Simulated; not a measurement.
Input

```
crystal:
  periodic: [false, false, false]
  atoms:
    - {symbol: Zr, position_ang: [-0.306641, 0.846727, -1.204286]}
    - {symbol: S, position_ang: [-0.799627, 0.739116, 1.169594]}
    - {symbol: C, position_ang: [0.234861, -0.788029, 1.321245]}
    - {symbol: H, position_ang: [-0.409351, -1.636719, 1.616105]}
    - {symbol: H, position_ang: [1.009919, -0.615925, 2.090560]}
    - {symbol: H, position_ang: [0.762137, -1.071110, 0.382346]}
    - {symbol: F, position_ang: [1.594255, 0.932578, -1.418559]}
    - {symbol: F, position_ang: [-1.177949, 2.374405, -1.943971]}
    - {symbol: F, position_ang: [-0.907615, -0.781043, -2.013045]}
basis:
  gaussian: {orbitals: def2-TZVP, initial_orbitals: start.molden}
hamiltonian: {xc: pbe0, dispersion: d4}
scf: {omitted_lower_state_checks: [starts]}
output: {orbitals: {seedname: orbitals}}
```

Command:

```sh
dft run in.yaml --threads 2 --pin off --events-out ev --progress --plain --max-ram 32768MiB --backend cpu
```

Geometry: PBE-D4/def2-SVP; core potentials replace the inner electrons of Zr.

All numbers below come from RKS PBE0-D4/def2-TZVP.

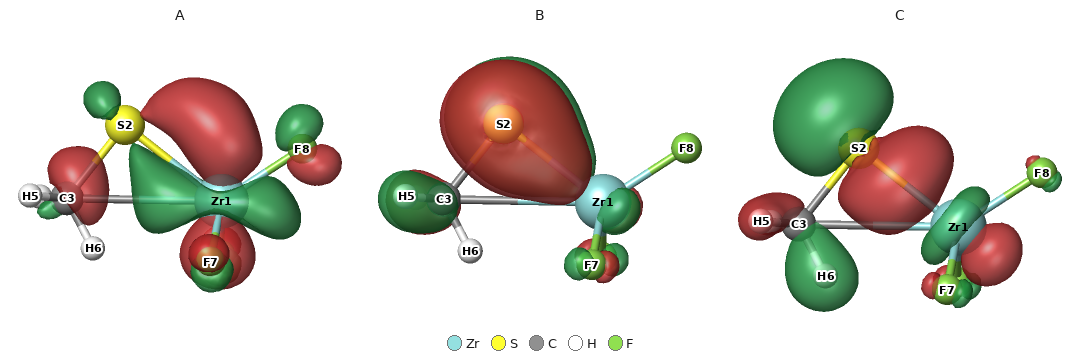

CH$_{3}$F$_{3}$SZr (Zr(SMe)F3). Three frontier orbitals at ±0.1 Å⁻³ᐟ² (green and red are the two phases), in no order.

> Which picture is the HOMO−1, the HOMO and the LUMO?

C is the HOMO−1 (−8.60 eV). It lies mainly on S2 (about 65 %), Zr1 (about 20 %) and C3 (about 5 %). B is the HOMO (−7.67 eV). It lies mainly on S2 (about 75 %), Zr1 (about 10 %) and C3 (about 5 %); largely a lone pair of S2. A is the LUMO (−1.83 eV). Its weight (Hirshfeld) is mainly on Zr1 (about 65 %), S2 (about 10 %), F8 (about 10 %) and C3 (about 5 %).

> What is the HOMO–LUMO gap?

5.84 eV between the orbital energies.
